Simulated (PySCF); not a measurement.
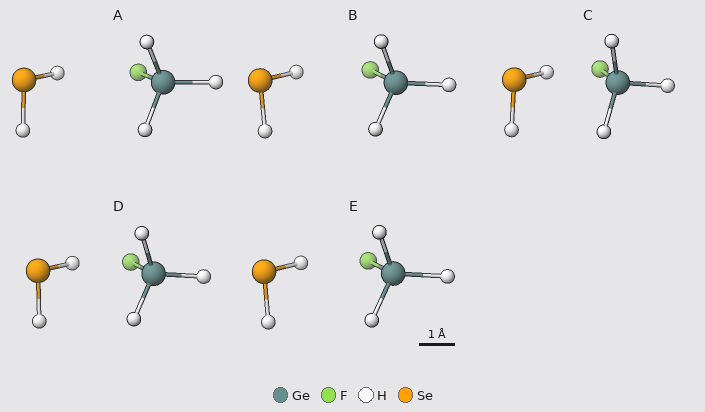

5 geometries from one relaxation of GeH5SeF (started from a transition state, displaced along its imaginary mode), in shuffled order. A ball-and-stick model, seen from a free direction.

Method: RKS PBE0-D4/def2-TZVP, density fitting in PySCF 2.14.0. 

Order the frames from highest to lowest energy.

C, D, E, B, A. They are steps 0, 1, 3, 6, 17, at +16.7 kcal/mol, +7.37 kcal/mol, +1.59 kcal/mol, +0.42 kcal/mol relative to the last. The atom that moves furthest after the best rigid fit is an H atom (0.62 Å). Largest moves by element: H 0.62 Å, Se 0.58 Å, Ge 0.44 Å, F 0.27 Å. Some distances before and after: Ge–Se 2.971 → 3.988 Å, Ge–H 1.590 → 1.531 Å, F–Ge 1.805 → 1.750 Å, H–Se 1.514 → 1.468 Å. Among the angles between lasting bonds that change: F–Ge–H 85.7° → 105.0°, F–Ge–H 118.9° → 106.3°, F–Ge–H 114.2° → 106.3°. After 17 geometry steps the energy has fallen by 16.7 kcal/mol. The run took 3.3 min on 4 threads of Arm Neoverse V1 (shared host).
